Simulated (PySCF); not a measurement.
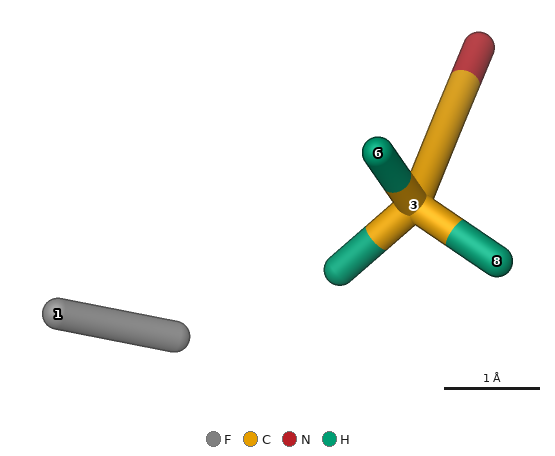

Figure 1. The structure as given in the input (stick view, seen at a tilt; atoms are numbered from 1 in the order of the input).

## Run report: C$_{2}$H$_{3}$F$_{2}$N, core-level calculation

System: C$_{2}$H$_{3}$F$_{2}$N, SMILES FF.CC#N.
Method: delta-SCF UKS SCAN, pcX-2 on the ionised atom, pcseg-1 elsewhere, spin-free X2C (PySCF 2.14.0).

Figures and captions count atoms from 1; the log counts them from 0 in places.

The input:
```
{"job": {"kind": "xps", "holes": 3}, "charge": 0, "multiplicity": 1, "parts": [{"atoms": "0-1", "charge": 0, "multiplicity": 1}, {"atoms": "2-7", "charge": 0, "multiplicity": 1}]}
F      0.798058     0.138340     0.018157
F     -0.425066    -0.493301    -0.039039
C     -2.938969     1.928399     0.796870
C     -3.290434     1.145193     1.969032
N     -3.576328     0.520422     2.898456
H     -2.553021     2.910941     1.099563
H     -2.165965     1.409063     0.215418
H     -3.822974     2.074968     0.162173
```

The first line tells a small driver script what to run in PySCF; the rest is the geometry in Å.

Run on 1 CPU thread, shared host.

Launched with:
```bash
OMP_NUM_THREADS=1 python <driver script> task.json out
```

Log:
```
ground state, core basis on atom 0 (F), 116 functions
  cycle   1  E = -332.32269045  |g| = 4.78e-01
  cycle   2  E = -332.13206281  |g| = 1.01e+00
  cycle   3  E = -332.35779677  |g| = 2.48e-01
  cycle   4  E = -332.37209740  |g| = 3.27e-02
  cycle   5  E = -332.37234532  |g| = 1.19e-02
  cycle   6  E = -332.37237005  |g| = 6.52e-03
  cycle   7  E = -332.37237560  |g| = 3.61e-03
  cycle   8  E = -332.37237784  |g| = 7.20e-04
  cycle   9  E = -332.37237630  |g| = 5.89e-05
  E(ground) = -332.37475246 Eh
hole in F 1s of atom 0
  cycle   1  E = -305.90045580  |g| = 2.55e+00
[... 367 cycles left out ...]
  cycle   1  E = -121.43430831  |g| = 1.50e+00
  cycle   2  E = -120.49953723  |g| = 1.98e+00
  cycle   3  E = -121.55460732  |g| = 9.55e-01
  cycle   4  E = -121.86361935  |g| = 5.01e-01
  cycle   5  E = -121.97390643  |g| = 7.58e-02
  cycle   6  E = -121.97615240  |g| = 1.71e-02
  cycle   7  E = -121.97631021  |g| = 5.57e-03
  cycle   8  E = -121.97633721  |g| = 1.97e-03
  cycle   9  E = -121.97634504  |g| = 1.04e-03
  cycle  10  E = -121.97634826  |g| = 4.33e-04
  E(ion) = -121.97942729 Eh   <S^2> = 0.7678   hole on atom = 1.000   binding energy = 292.797 eV
```

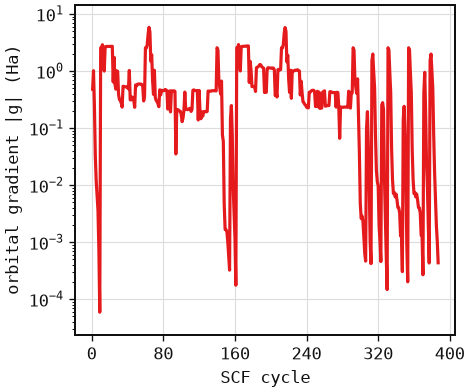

Figure 2. Convergence of the self-consistent field: orbital gradient |g| against the SCF cycle. All cycles printed in the log are drawn one after another.

Results in brief:

| quantity | value |
| --- | --- |
| outcome | converged |
| wall time | 59 s |
| peak memory | 0.44 GiB |

Checks after the run noted: F1s on atom 0: valence filled by overlap, may be an excited ion; F1s on atom 1: valence filled by overlap, may be an excited ion.

Hardware: one thread of Arm Neoverse V2. The machine was shared with other jobs.
